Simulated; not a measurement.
# A two-dimensional sheet of Ge of the honeycomb type: a line through a two-coordinate scan

One line of a two-coordinate grid on a two-dimensional sheet of Ge of the honeycomb type (2 atoms in the cell): lattice constant a of the sheet (both vectors scaled alike) is varied, at buckling: height of Ge1 above Ge2 = 0.000 Å.

Computed with an electronic-structure code (DFT PBE+D3(BJ), scalar-relativistic, plane waves, PAW, unless a step's input says otherwise).

31 further runs of the same task are left out: 1 that didn't finish, 30 set aside as unsound or not needed. Runs told in other sessions of the task aren't counted.

## (1) Starting point

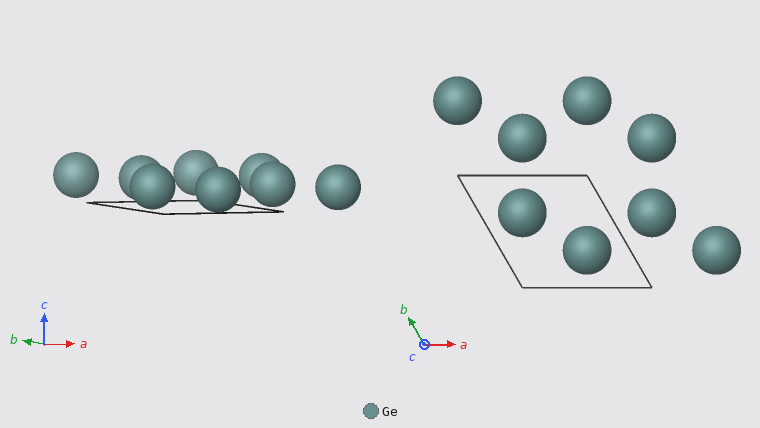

Start, viewed from the side (left, normal up) and from above (right); germanium teal; 2×2 surface cells, with atoms on the cell's edges repeated; the outline under the slab is one cell, and the vacuum is left out.

Structure file:

```cif
data_structure
_symmetry_space_group_name_H-M 'P 1'
_symmetry_Int_Tables_number 1
_cell_length_a 3.7710
_cell_length_b 3.7710
_cell_length_c 28.0000
_cell_angle_alpha 90.000
_cell_angle_beta 90.000
_cell_angle_gamma 120.000
_cell_volume 344.83
loop_
_atom_site_label
_atom_site_type_symbol
_atom_site_fract_x
_atom_site_fract_y
_atom_site_fract_z
_atom_site_occupancy
Ge1 Ge 0.33333 0.66667 0.50000 1
Ge2 Ge 0.66667 0.33333 0.50000 1
```

This is the geometry of the first run shown, built on a cell relaxed beforehand with the same method.

## (2) Plan of the line

Atoms count from 1 in the order of the input.

The lattice constant and the buckling of a sheet are varied, nothing relaxed.

The axes are (1) lattice constant a of the sheet (both vectors scaled alike): 8 values from 3.771 to 4.224 Å; (2) buckling: height of Ge1 above Ge2: 8 values from 0.000 to 1.026 Å.

Nothing else is relaxed. Points are written as (first, second).

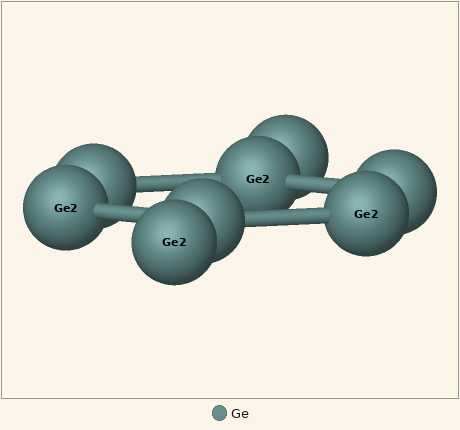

The geometry at (3.771 Å, 0.000 Å).

## (3) The run at (3.771 Å, 0.000 Å)

Along c the cell is not periodic, so the sheet has no images above or below.

input.yaml

```yaml
crystal:
  lattice:
    - [3.771, 0.0, 0.0]
    - [-1.8855, 3.2657817977, 0.0]
    - [0.0, 0.0, 28.0]
  atoms:
    - { symbol: Ge, position: [0.3333333333, 0.6666666667, 0.5] }
    - { symbol: Ge, position: [0.6666666667, 0.3333333333, 0.5] }
  periodic: [true, true, false]
basis:
  ecutwfc: 420
kpoints:
  mp_grid: { grid: [12, 12, 1] }
hamiltonian:
  xc: pbe
  pseudopotentials: { kind: paw, paw: { folder: soft_1 } }
  dispersion: d3bj
scf:
  occupations: { method: gaussian, width: 0.1 }
output:
  forces: true
  stress: true
  eigenvalues: true
```

Launch:

```
$ dft run input.yaml --threads 1 --pin off --max-ram 3072MiB --backend cpu --events-out ev --progress --plain --runs-dir out
```

The program printed:

```text
Warning: RAYON_NUM_THREADS=1 ignored (pool sized by the plan → 1); use --threads N
Engine: dft, aarch64-unknown-linux-gnu
Pseudopotentials: kind: paw
Pseudopotential: Ge, paw, valence charge 14, recommended cutoff 420 eV (normal), <dir>
Functional definition: PBE
  parameter kappa = 0.804
  parameter beta = 0.06672455060314922
  exchange = pbe_x(kappa = kappa, mu = beta*pi^2/3)
  correlation = pbe_c(beta = beta)
Crystal: 2 atoms, lattice volume = 344.827 Å³
Basis set: ecut = 420 eV, 6777 PW (Γ), exchange–correlation on 54×54×384 points (8 copies of the dense FFT grid, shifted against one another)
Bands: 18, of which v1, the nominal top of the filled ones, is band 14 counted from 1 (13 counted from 0)
Symmetry: 24 space group operations
Space group: P6/mmm (ITA 191), of the structure as read, at distance tolerance 7.0e-5 Å
k-points: 19 of 144
Non-local potential: Ge, projectors of the file, l = 0: 2, l = 1: 2, l = 2: 3, l = 3: 1
PAW form: soft (Blöchl's): semilocal exchange-correlation on the pseudo side does not see the compensation charge
PAW one-centre angular grid: Ge, 590 points (default); XC on 64 Gauss nodes
Initial density: superposition of atomic densities (neutral atoms: chi_scale 0, normalization atom)
Initial wavefunctions: pseudopotential atomic-orbital guess
Functional: x = pbe(κ = 0.804, μ = 0.2195149727645171), c = pbe(β = 0.06672455060314922)
iter 1 solved again at ethr=2.60e-3 eV; its pass at ethr=3.10e-3 eV (dr2=7.27e-1 eV) is discarded
SCF iter   1: F=—  HF=-8588.654257 eV  |F-HF|=—  |Δ(HF+E_count)|=         —  Δρ=1.49e-2  dr2=7.23e-1  ethr=2.60e-3  ⟨swp⟩=1.6  Hψ=2802  notcnv=0
preconditioner: auto → LDOS  [metal: Δε(μ)=0.000 eV  Ē_g=9.560 eV  σ=0.100 eV  W_gap=0.00  n_scr=16 (ndim 8)  ℏωp=5.4 eV  f_vac=0.813  D(μ)=0.31/eV (n_scr^D=2)  β→1.0]
SCF iter   2: F=—  HF=-8588.504818 eV  |F-HF|=—  |Δ(HF+E_count)|=   1.49e-1  Δρ=2.89e-3  dr2=3.07e-2  ethr=2.58e-3  ⟨swp⟩=5.2  Hψ=823  notcnv=0
SCF iter   3: F=—  HF=-8588.494391 eV  |F-HF|=—  |Δ(HF+E_count)|=   1.04e-2  Δρ=4.37e-4  dr2=7.32e-4  ethr=1.10e-4  ⟨swp⟩=3.5  Hψ=979  notcnv=0
SCF iter   4: F=—  HF=-8588.494244 eV  |F-HF|=—  |Δ(HF+E_count)|=   1.47e-4  Δρ=1.66e-4  dr2=5.68e-5  ethr=2.61e-6  ⟨swp⟩=3.1  Hψ=705  notcnv=0
SCF iter   5: F=—  HF=-8588.494141 eV  |F-HF|=—  |Δ(HF+E_count)|=   1.03e-4  Δρ=2.23e-5  dr2=1.05e-6  ethr=2.03e-7  ⟨swp⟩=3.0  Hψ=712  notcnv=0
SCF iter   6: F=-8588.494173 eV  HF=-8588.494172 eV  |F-HF|=4.10e-7  |Δ(HF+E_count)|=   3.13e-5  Δρ=4.68e-6  dr2=4.05e-8  ethr=3.57e-10  ⟨swp⟩=15.5  Hψ=2513  notcnv=0
SCF 1 converged in 6 iterations: F = -8588.494173 eV  dr2 = 4.05e-8
SCF converged after 6 iterations
Free energy (F): -8588.494173 eV
Harris-Foulkes:  -8588.494172 eV  (|F-HF|=4.10e-7)
Internal energy: -8588.492605 eV  (E = F + TS)
E sigma→0 (E₀):  -8588.493389 eV
Entropy (-TS):   -0.001567 eV (-0.784 meV/atom)
Fermi energy:    -4.247684 eV
--- Per-component energies (eV) ---
  E_band       = -669.798449
  E_kinetic    = 189.704324
  E_local      = -41208.124419  (includes V_loc(G=0)·N_el)
  E_nonlocal   = 436.810775
  E_hartree    = 20313.454981
  E_xc         = -144.703856
  E_vxc        = -131.963795  (∫ρ·V_xc dr)
  E_paw        = -4026.731070  (= ΣΔE_a)
  E_vpaw       = -583.125043  (= ΣTr[D̂ρ^β])
  E_aug_tail   = 0.000031  (compensation charges beyond the density's cutoff)
  E_ewald      = 15851.446699
  E_disp       = -0.350071  (pairwise vdW)
  E_smearing   = -0.001567  (= −TS)
  E_closure    = -0.000000  (closes the sum)
  Σ components = -8588.494173   (vs F -8588.494173, Δ=0.00e0)
--- Forces (eV/Å), atoms counted from 1 ---
  atom   1  Ge    -0.00000000     0.00000000     0.00000000
  atom   2  Ge     0.00000000    -0.00000000     0.00000000
  max |Σ_I F_I| component: 0.00e0 eV/Å
--- 2D stress c σ (N/m, compression-positive) ---
       10.618265      -0.000000       0.000000
        0.000000      10.618265       0.000000
        0.000000       0.000000       0.000000
  P = ½ c Tr σ = 10.6183 N/m
--- Band table (eV; the first three rows and the last of 19) ---
  k-point 0: bands = ["-29.6281", "-29.5622", "-29.5622", "-29.4806", "-29.4806", "-29.2906", "-29.2906", "-29.1855", "-29.1855", "-29.1315", "-17.5080", "-7.9745", "-5.6677", "-5.6677", "-3.2486", "-1.3781", "-0.5322", "-0.5322"]
  k-point 1: bands = ["-29.6315", "-29.5857", "-29.5793", "-29.4829", "-29.4775", "-29.2692", "-29.2639", "-29.1896", "-29.1833", "-29.1305", "-17.4187", "-7.8801", "-6.6299", "-5.8780", "-2.5000", "-1.2866 (-1.2866°)", "-0.5316", "-0.1790"]
  k-point 2: bands = ["-29.6578", "-29.6356", "-29.5967", "-29.4889", "-29.4685", "-29.2271", "-29.2053", "-29.2011", "-29.1776", "-29.1234", "-17.1518", "-8.2216", "-7.5997", "-6.3550", "-2.1921", "-0.9927 (-0.9927°)", "0.1069", "0.3471"]
  k-point 18: bands = ["-29.8772", "-29.6336", "-29.6336", "-29.5290", "-29.3391", "-29.3391", "-29.1540", "-29.1540", "-29.1421", "-28.9251", "-13.8270", "-13.8270", "-9.8257", "-4.2477", "-4.2477", "0.4818", "2.2870", "2.2870"]
  ° read free of the cell's end (the report's vacuum.weakly_bound_levels)
```

It took 15 s on 1 thread of Arm Neoverse N1, shared host; peak memory 0.49 GiB.

This gives work function 4.25 eV.

## (4) Grid point (3.836 Å, 0.000 Å)

input.yaml: that of step 3 with these lines changed.

```diff
@@ -2,4 +2,4 @@
   lattice:
-    - [3.771, 0.0, 0.0]
-    - [-1.8855, 3.2657817977, 0.0]
+    - [3.836, 0.0, 0.0]
+    - [-1.918, 3.3220734489, 0.0]
     - [0.0, 0.0, 28.0]
```

Launch:

```
$ dft run input.yaml --threads 1 --pin off --max-ram 3072MiB --backend cpu --events-out ev --progress --plain --runs-dir out
```

The program printed:

```text
[... 30 lines left out ...]
SCF 1 converged in 7 iterations: F = -8588.733387 eV  dr2 = 1.50e-9
SCF converged after 7 iterations
Free energy (F): -8588.733387 eV
Harris-Foulkes:  -8588.733387 eV  (|F-HF|=1.75e-8)
Internal energy: -8588.731819 eV  (E = F + TS)
E sigma→0 (E₀):  -8588.732603 eV
Entropy (-TS):   -0.001567 eV (-0.784 meV/atom)
Fermi energy:    -4.286343 eV
--- Per-component energies (eV) ---
  E_band       = -670.390617
  E_kinetic    = 188.124276
  E_local      = -39997.887144  (includes V_loc(G=0)·N_el)
  E_nonlocal   = 436.517374
  E_hartree    = 19708.561899
  E_xc         = -143.876142
  E_vxc        = -130.882264  (∫ρ·V_xc dr)
  E_paw        = -4026.877362  (= ΣΔE_a)
  E_vpaw       = -583.387246  (= ΣTr[D̂ρ^β])
  E_aug_tail   = 0.000030  (compensation charges beyond the density's cutoff)
  E_ewald      = 15247.044996
  E_disp       = -0.339748  (pairwise vdW)
  E_smearing   = -0.001567  (= −TS)
  E_closure    = -0.000000  (closes the sum)
  Σ components = -8588.733387   (vs F -8588.733387, Δ=0.00e0)
--- Forces (eV/Å), atoms counted from 1 ---
  atom   1  Ge    -0.00000000     0.00000000     0.00000000
  atom   2  Ge    -0.00000000    -0.00000000     0.00000000
  max |Σ_I F_I| component: 1.11e-16 eV/Å
--- 2D stress c σ (N/m, compression-positive) ---
        7.393833      -0.000000       0.000000
       -0.000000       7.393833       0.000000
        0.000000       0.000000       0.000000
  P = ½ c Tr σ = 7.3938 N/m
--- Band table (eV; the first three rows and the last of 19) ---
  k-point 0: bands = ["-29.6446", "-29.5885", "-29.5885", "-29.5145", "-29.5145", "-29.3428", "-29.3428", "-29.2552", "-29.2552", "-29.2065", "-17.3013", "-7.8440", "-5.7993", "-5.7993", "-3.8401", "-1.3606", "-0.7286", "-0.7286"]
  k-point 1: bands = ["-29.6477", "-29.6090", "-29.6033", "-29.5165", "-29.5117", "-29.3242", "-29.3196", "-29.2588", "-29.2534", "-29.2055", "-17.2155", "-7.7538", "-6.7969", "-5.9945", "-3.0233", "-1.2761 (-1.2761°)", "-0.7376", "-0.3561"]
  k-point 2: bands = ["-29.6716", "-29.6530", "-29.6180", "-29.5217", "-29.5037", "-29.2879", "-29.2689", "-29.2685", "-29.2484", "-29.1988", "-16.9592", "-8.3538", "-7.4857", "-6.4403", "-2.5435", "-0.9918 (-0.9918°)", "-0.0256", "0.0954"]
  k-point 18: bands = ["-29.8664", "-29.6513", "-29.6513", "-29.5562", "-29.3898", "-29.3898", "-29.2247", "-29.2247", "-29.2177", "-29.0235", "-13.7811", "-13.7811", "-9.6912", "-4.2863", "-4.2863", "0.4430", "1.9227", "1.9227"]
  ° read free of the cell's end (the report's vacuum.weakly_bound_levels)
```

Wall time 18 s (1 thread of Arm Neoverse N1, shared host); peak memory 0.49 GiB.

Read from this run: work function 4.29 eV.

## (5) Grid point (3.901 Å, 0.000 Å)

input.yaml: that of step 4 with these lines changed.

```diff
@@ -2,4 +2,4 @@
   lattice:
-    - [3.836, 0.0, 0.0]
-    - [-1.918, 3.3220734489, 0.0]
+    - [3.901, 0.0, 0.0]
+    - [-1.9505, 3.3783651002, 0.0]
     - [0.0, 0.0, 28.0]
```

Launch:

```
$ dft run input.yaml --threads 1 --pin off --max-ram 3072MiB --backend cpu --events-out ev --progress --plain --runs-dir out
```

The program printed:

```text
Warning: RAYON_NUM_THREADS=1 ignored (pool sized by the plan → 1); use --threads N
Engine: dft, aarch64-unknown-linux-gnu
Pseudopotentials: kind: paw
Pseudopotential: Ge, paw, valence charge 14, recommended cutoff 420 eV (normal), <dir>
Functional definition: PBE
  parameter kappa = 0.804
  parameter beta = 0.06672455060314922
  exchange = pbe_x(kappa = kappa, mu = beta*pi^2/3)
  correlation = pbe_c(beta = beta)
Crystal: 2 atoms, lattice volume = 369.012 Å³
Basis set: ecut = 420 eV, 7317 PW (Γ), exchange–correlation on 54×54×384 points (8 copies of the dense FFT grid, shifted against one another)
Bands: 18, of which v1, the nominal top of the filled ones, is band 14 counted from 1 (13 counted from 0)
Symmetry: 24 space group operations
Space group: P6/mmm (ITA 191), of the structure as read, at distance tolerance 7.2e-5 Å
k-points: 19 of 144
Non-local potential: Ge, projectors of the file, l = 0: 2, l = 1: 2, l = 2: 3, l = 3: 1
PAW form: soft (Blöchl's): semilocal exchange-correlation on the pseudo side does not see the compensation charge
PAW one-centre angular grid: Ge, 590 points (default); XC on 64 Gauss nodes
Initial density: superposition of atomic densities (neutral atoms: chi_scale 0, normalization atom)
Initial wavefunctions: pseudopotential atomic-orbital guess
Functional: x = pbe(κ = 0.804, μ = 0.2195149727645171), c = pbe(β = 0.06672455060314922)
iter 1 solved again at ethr=2.06e-3 eV; its pass at ethr=3.10e-3 eV (dr2=5.76e-1 eV) is discarded
SCF iter   1: F=—  HF=-8589.005942 eV  |F-HF|=—  |Δ(HF+E_count)|=         —  Δρ=1.32e-2  dr2=5.75e-1  ethr=2.06e-3  ⟨swp⟩=1.5  Hψ=2770  notcnv=0
preconditioner: auto → LDOS  [insulator: Δε(μ)=0.427 eV  Ē_g=9.659 eV  σ=0.100 eV  W_gap=0.75  n_scr=14 (ndim 8)  ℏωp=5.4 eV  f_vac=0.813  D(μ)=0.25/eV (n_scr^D=2)  ε∞_Penn≈1.3  β→1.0]
SCF iter   2: F=—  HF=-8588.908800 eV  |F-HF|=—  |Δ(HF+E_count)|=   9.71e-2  Δρ=2.49e-3  dr2=2.61e-2  ethr=2.05e-3  ⟨swp⟩=4.8  Hψ=712  notcnv=0  defer=1
SCF iter   3: F=—  HF=-8588.897846 eV  |F-HF|=—  |Δ(HF+E_count)|=   1.10e-2  Δρ=2.59e-4  dr2=3.94e-4  ethr=9.32e-5  ⟨swp⟩=3.3  Hψ=892  notcnv=0
SCF iter   4: F=—  HF=-8588.897804 eV  |F-HF|=—  |Δ(HF+E_count)|=   4.24e-5  Δρ=2.86e-5  dr2=2.40e-6  ethr=1.41e-6  ⟨swp⟩=2.9  Hψ=615  notcnv=0
SCF iter   5: F=—  HF=-8588.897839 eV  |F-HF|=—  |Δ(HF+E_count)|=   3.52e-5  Δρ=1.98e-5  dr2=9.32e-7  ethr=3.57e-10  ⟨swp⟩=15.4  Hψ=2625  notcnv=0
SCF iter   6: F=-8588.897837 eV  HF=-8588.897837 eV  |F-HF|=1.31e-7  |Δ(HF+E_count)|=   1.84e-6  Δρ=2.82e-6  dr2=1.46e-8  ethr=3.57e-10  ⟨swp⟩=4.9  Hψ=1795  notcnv=0
SCF 1 converged in 6 iterations: F = -8588.897837 eV  dr2 = 1.46e-8
SCF converged after 6 iterations
Free energy (F): -8588.897837 eV
Harris-Foulkes:  -8588.897837 eV  (|F-HF|=1.31e-7)
Internal energy: -8588.896088 eV  (E = F + TS)
E sigma→0 (E₀):  -8588.896963 eV
Entropy (-TS):   -0.001749 eV (-0.875 meV/atom)
Fermi energy:    -4.343898 eV
--- Per-component energies (eV) ---
  E_band       = -670.511316
  E_kinetic    = 186.746294
  E_local      = -38850.196922  (includes V_loc(G=0)·N_el)
  E_nonlocal   = 435.996220
  E_hartree    = 19134.948974
  E_xc         = -143.213856
  E_vxc        = -129.993159  (∫ρ·V_xc dr)
  E_paw        = -4026.636647  (= ΣΔE_a)
  E_vpaw       = -582.965354  (= ΣTr[D̂ρ^β])
  E_aug_tail   = 0.000033  (compensation charges beyond the density's cutoff)
  E_ewald      = 14673.788959
  E_disp       = -0.329142  (pairwise vdW)
  E_smearing   = -0.001749  (= −TS)
  E_closure    = -0.000000  (closes the sum)
  Σ components = -8588.897837   (vs F -8588.897837, Δ=0.00e0)
--- Forces (eV/Å), atoms counted from 1 ---
  atom   1  Ge    -0.00000000     0.00000000    -0.00000000
  atom   2  Ge    -0.00000000    -0.00000000     0.00000000
  max |Σ_I F_I| component: 5.55e-17 eV/Å
--- 2D stress c σ (N/m, compression-positive) ---
        4.914415      -0.000000       0.000000
       -0.000000       4.914415       0.000000
        0.000000       0.000000       0.000000
  P = ½ c Tr σ = 4.9144 N/m
--- Band table (eV; the first three rows and the last of 19) ---
  k-point 0: bands = ["-29.6465", "-29.5992", "-29.5992", "-29.5319", "-29.5319", "-29.3771", "-29.3771", "-29.3039", "-29.3039", "-29.2597", "-17.0877", "-7.7099", "-5.8986", "-5.8986", "-4.3823", "-1.3408", "-0.8986", "-0.8986"]
  k-point 1: bands = ["-29.6494", "-29.6172", "-29.6120", "-29.5336", "-29.5294", "-29.3610", "-29.3570", "-29.3070", "-29.3023", "-29.2587", "-17.0052", "-7.6236", "-6.9445", "-6.0801", "-3.4918", "-1.2670 (-1.2670°)", "-0.9067", "-0.5450"]
  k-point 2: bands = ["-29.6712", "-29.6559", "-29.6241", "-29.5381", "-29.5222", "-29.3295", "-29.3158", "-29.3124", "-29.2980", "-29.2527", "-16.7591", "-8.4665", "-7.3671", "-6.4973", "-2.8767", "-0.9916 (-0.9916°)", "-0.3301", "0.0837"]
  k-point 18: bands = ["-29.8444", "-29.6541", "-29.6541", "-29.5678", "-29.4218", "-29.4218", "-29.2747", "-29.2747", "-29.2713", "-29.0980", "-13.7194", "-13.7194", "-9.5467", "-4.3115", "-4.3115", "0.4138", "1.5529", "1.5529"]
  ° read free of the cell's end (the report's vacuum.weakly_bound_levels)
```

It took 15 s on 1 thread of Arm Neoverse N1, shared host; peak memory 0.5 GiB.

From the log: work function 4.34 eV.

## (6) The run at (3.965 Å, 0.000 Å)

input.yaml: that of step 5 with these lines changed.

```diff
@@ -2,4 +2,4 @@
   lattice:
-    - [3.901, 0.0, 0.0]
-    - [-1.9505, 3.3783651002, 0.0]
+    - [3.965, 0.0, 0.0]
+    - [-1.9825, 3.433790726, 0.0]
     - [0.0, 0.0, 28.0]
```

Launch:

```
$ dft run input.yaml --threads 1 --pin off --max-ram 3072MiB --backend cpu --events-out ev --progress --plain --runs-dir out
```

The program printed:

```text
[... 29 lines left out ...]
SCF 1 converged in 6 iterations: F = -8589.002829 eV  dr2 = 3.82e-8
SCF converged after 6 iterations
Free energy (F): -8589.002829 eV
Harris-Foulkes:  -8589.002829 eV  (|F-HF|=1.74e-7)
Internal energy: -8589.001581 eV  (E = F + TS)
E sigma→0 (E₀):  -8589.002205 eV
Entropy (-TS):   -0.001248 eV (-0.624 meV/atom)
Fermi energy:    -4.386263 eV
--- Per-component energies (eV) ---
  E_band       = -670.961523
  E_kinetic    = 185.461050
  E_local      = -37776.694202  (includes V_loc(G=0)·N_el)
  E_nonlocal   = 435.525378
  E_hartree    = 18598.249676
  E_xc         = -142.584797
  E_vxc        = -129.148334  (∫ρ·V_xc dr)
  E_paw        = -4026.416408  (= ΣΔE_a)
  E_vpaw       = -582.581517  (= ΣTr[D̂ρ^β])
  E_aug_tail   = 0.000028  (compensation charges beyond the density's cutoff)
  E_ewald      = 14137.776381
  E_disp       = -0.318688  (pairwise vdW)
  E_smearing   = -0.001248  (= −TS)
  E_closure    = 0.000000  (closes the sum)
  Σ components = -8589.002829   (vs F -8589.002829, Δ=0.00e0)
--- Forces (eV/Å), atoms counted from 1 ---
  atom   1  Ge    -0.00000000    -0.00000000    -0.00000000
  atom   2  Ge     0.00000000     0.00000000     0.00000000
  max |Σ_I F_I| component: 1.85e-17 eV/Å
--- 2D stress c σ (N/m, compression-positive) ---
        2.820284       0.000000       0.000000
        0.000000       2.820284       0.000000
        0.000000       0.000000       0.000000
  P = ½ c Tr σ = 2.8203 N/m
--- Band table (eV; the first three rows and the last of 19) ---
  k-point 0: bands = ["-29.6640", "-29.6259", "-29.6259", "-29.5631", "-29.5631", "-29.4250", "-29.4250", "-29.3623", "-29.3623", "-29.3217", "-16.8923", "-7.5884", "-5.9897", "-5.9897", "-4.8910", "-1.3234", "-1.0611", "-1.0611"]
  k-point 1: bands = ["-29.6668", "-29.6416", "-29.6369", "-29.5646", "-29.5609", "-29.4109", "-29.4075", "-29.3651", "-29.3609", "-29.3209", "-16.8131", "-7.5057", "-7.0972", "-6.1589", "-3.9189", "-1.2728 (-1.2728°)", "-1.0529", "-0.7252"]
  k-point 2: bands = ["-29.6876", "-29.6757", "-29.6461", "-29.5685", "-29.5545", "-29.3833", "-29.3728", "-29.3685", "-29.3572", "-29.3156", "-16.5765", "-8.5825", "-7.2600", "-6.5503", "-3.2030", "-1.0029 (-1.0029°)", "-0.5851", "0.0691"]
  k-point 18: bands = ["-29.8425", "-29.6733", "-29.6733", "-29.5942", "-29.4659", "-29.4659", "-29.3349", "-29.3349", "-29.3341", "-29.1804", "-13.6660", "-13.6660", "-9.4158", "-4.3386", "-4.3386", "0.3839", "1.1792", "1.1792"]
  ° read free of the cell's end (the report's vacuum.weakly_bound_levels)
```

Run time: 14 s. Hardware: 1 thread of Arm Neoverse N1, shared host; peak memory 0.51 GiB.

From the log: work function 4.39 eV.

[end of part 1 of 2]
